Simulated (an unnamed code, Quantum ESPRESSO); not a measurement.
# ZrO2, fluorite type, strained in the (001) plane: the gap on the mesh at a withheld member of a series

Method. Quantum ESPRESSO 7.5, PBE, GBRV ultrasoft. The cubic cell is relaxed first; each member is held at its strain in the plane while the axis along [001] relaxes. pwcond (ikind = 0) gives the complex bands along [001] at three points across. Fixed occupations. The series steps biaxial strain in the plane.

| biaxial strain in the plane | gap on the mesh (eV) |
| --- | --- |
| -4 % | 2.876 |
| -3 % | 3.027 |
| -2 % | 3.151 |
| -1 % | 3.250 |
| 0 % | 3.325 |
| 1 % | 3.124 |
| 3 % | 2.738 |
| 4 % | 2.554 |

One more run was made and is withheld. What is the gap on the mesh at 2 %?

**Worked estimate.** The rows at 1 % and 3 % give a slope of (2.738 − (3.124))/(3 − (1)) = −0.193, so a straight line gives 2.931 eV. A parabola through these and the row at 0 % gives 2.928 eV.

What the calculation gave: 2.929 eV. The line misses by +0.002 and the parabola by −0.001 eV. Both misses are under 5 % of the step from the nearer row.

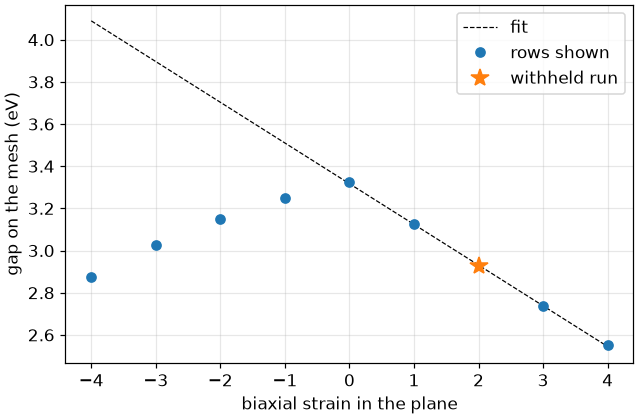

The rows shown, the fit and the withheld run.

**Limits.** Atoms keep their symmetric sites, so polar or tilted distortions are left out; semilocal gaps and decay constants are too small; no spin-orbit coupling; three points across.

Measured cost of this study's runs, whether or not they are used above (PBE, ZrO2, 6 atoms), all on 4 MPI ranks of AMD EPYC 9R14 (Zen 4), shared host:

| program | run | k-mesh | cutoff | runs | wall time |
| --- | --- | --- | --- | --- | --- |
| Quantum ESPRESSO's pw.x | cell relaxation | 6×6×6 | 50 Ry | 9 | 27 to 44 s each |
| Quantum ESPRESSO's pw.x | SCF | 6×6×6 | 40 Ry | 9 | 7.5 to 9 s each |
| Quantum ESPRESSO's pwcond.x | complex bands | – | – | 9 | 67 to 91 s each |

Each time is that of one step. Some steps read the files of earlier runs, which need not all be listed here.
